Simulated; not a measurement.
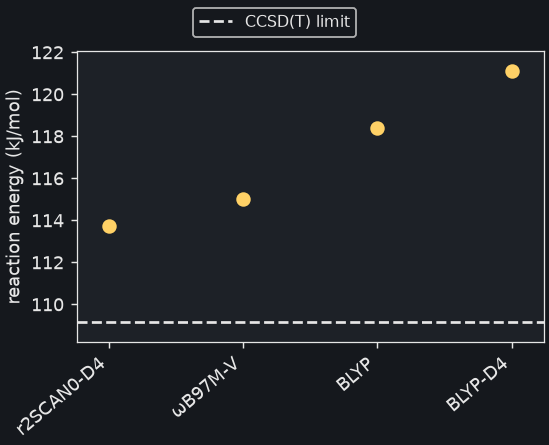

Electronic reaction energy of SnSiH₃SF (F[SiH]1[S][SnH2]1) + H₂ ([H][H]) → SnSiH₄S ([SiH2]1[S][SnH2]1) + HF (F) (SMILES in brackets) at several levels (functionals in def2-TZVPP unless a basis is named), isolated molecules at PBE0-D4 triple-zeta geometries, minima by their frequencies, no zero-point or thermal terms. The line is frozen-core CCSD(T) at the basis limit (MP2 extrapolated from triple and quadruple zeta, plus CCSD(T) less MP2 in a smaller set). No dispersion term is added to BLYP. Core potentials past Kr.

### Which level comes closest to the line (CCSD(T) limit), and which misses most?

Closest r2SCAN0-D4 (113.7 kJ/mol), against 109.1 kJ/mol; farthest BLYP-D4 (121.1 kJ/mol).

### Give the values.

| level | kJ/mol | less CCSD(T) limit |
| --- | --- | --- |
| r2SCAN0-D4 | 113.7 | 4.6 |
| ωB97M-V | 115.0 | 5.9 |
| BLYP | 118.4 | 9.3 |
| BLYP-D4 | 121.1 | 11.9 |
| CCSD(T) limit | 109.1 | 0.0 |

Note: outer-core shells are correlated without core-valence functions, which makes the correlated values less sure; spin-orbit coupling is left out, and with Sn it can shift these values.
